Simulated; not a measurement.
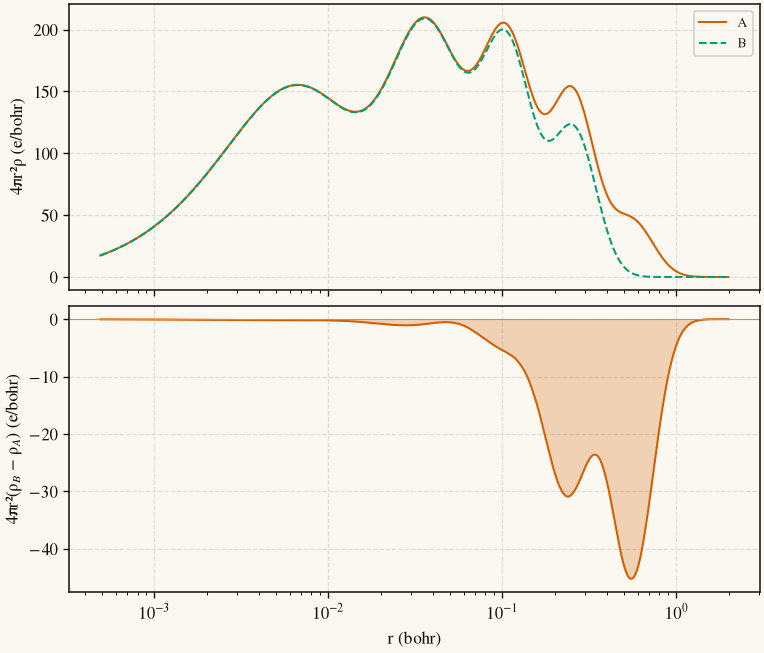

Two charge states of lawrencium were computed: Lr²⁶⁺ in [Xe] 4f14 5d9 (high spin); Lr⁵⁰⁺ in [Kr] 4d10 4f7 (high spin). Level of theory: scalar-relativistic Kohn-Sham, PBEsol, spin-polarised, spherical densities, finite nucleus. Computed with the in-house radial solver.

The plot shows both radial densities and the radial density of run B less that of run A; on the logarithmic r axis, areas aren't charges.

> Which run is A and which is B? Where does the charge move?

A is Lr²⁶⁺ in [Xe] 4f14 5d9 (high spin); B is Lr⁵⁰⁺ in [Kr] 4d10 4f7 (high spin). B holds hardly more charge than A anywhere and 24 electrons fewer where it is negative (most at r = 0.55 bohr), a net change of −24. The energy of B less that of A is 37.49 keV.

Run times: of two timed runs behind this, the shorter took 0.2 s of wall time and the longer 0.27 s, on one thread (processor not recorded).
